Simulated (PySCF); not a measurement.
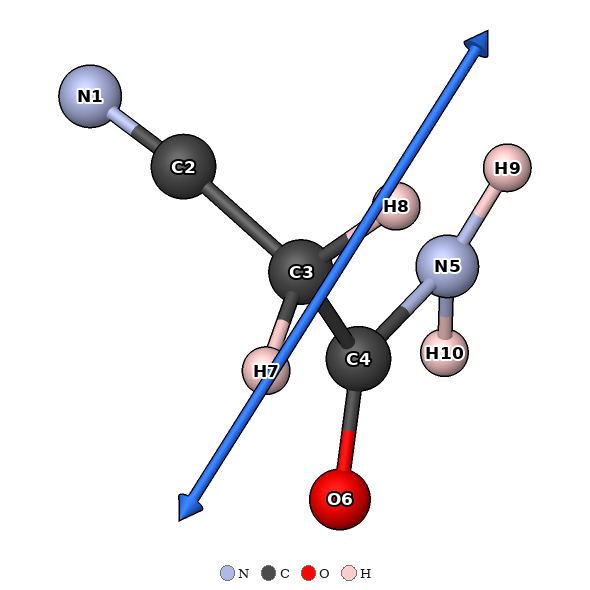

The double arrow shows the direction of the transition dipole to excited singlet state 2 (its length means nothing). Geometry: a frame of a GFN2-xTB molecular-dynamics simulation, not a minimum. Method: TDDFT PBE0/def2-SVPD, vertical, gas phase, core orbitals frozen in the response (PySCF 2.14.0).

Give its energy, strength and character.

6.65 eV (186 nm), oscillator strength 0.057, mainly HOMO−1 → LUMO (weight 0.72); transition dipole 1.51 D.

Cost: the TDDFT PBE0/def2-SVPD run behind this (10 atoms in its input) took 27 s of wall time on one thread (processor not recorded).
